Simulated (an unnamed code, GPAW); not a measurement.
# Polarising 2H-WOS monolayer with a field along the normal

The dipole of the cell at several fields, atoms fixed. What does the strongest field give, and what length does the slope stand for?

How it was computed: GPAW 26.7.0, plane waves (500 eV), PAW setups, PBE, 12×12 mesh, a dipole layer in the vacuum; geometry relaxed without an applied field with the unnamed code. The cell's area is 7.82 Å², and e/ε0 = 180.95 V Å.

What came out, but for one run:

```
field (V/Å)  dipole (e Å)
       −0.2       −0.1073
       −0.1       −0.0888
      −0.05       −0.0795
       0.05       −0.0610
        0.1       −0.0517
        0.2       −0.0331
        0.3             ?
```

Q: What is the dipole at 0.3 V/Å?

A: A line through the 6 points has the slope α = 0.185 e Å per V/Å and the intercept p₀ = −0.0702 e Å (r.m.s. residual 2.7e−05). At 0.3 V/Å it gives p = −0.0702 + 0.185 × 0.3 = −0.0146 e Å; the run gives −0.0145 e Å, so the response stays linear to 0.2 % of the induced part. Dividing by ε0 and the area: α/(ε0 A) = 0.185 × 180.95 / 7.82 = 4.29 Å, against 2.80 Å between the outer nuclei. For a gapped layer this length is t(1 − 1/ε), so it fixes ε only once a thickness t is chosen.

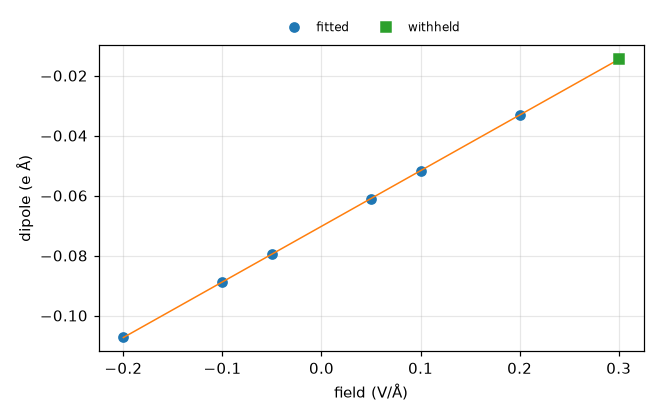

The line and the withheld run.

**Limits.** This is the electronic response alone; ions that move would add to it in polar layers. No run was spin-polarised, so magnetic states weren't tested. Spin-orbit coupling is left out, which matters for the heavier atoms here.

Measured cost of this study's runs, whether or not they are used above (PBE, WSO, 3 atoms), on shared hosts:

| program | run | k-mesh | cutoff | hardware | runs | wall time |
| --- | --- | --- | --- | --- | --- | --- |
| unnamed code | cell relaxation | 12×12×1 | 420 eV | 4 threads of Intel Xeon Platinum 8259CL at 2.50GHz (Skylake/Cascade Lake) | 1 | 21 s |

[Logs are printed without paths, hosts, clocks, repeated set-up lines and the standing remarks that a program may print on its own settings, such as how far it seeks lower states.]
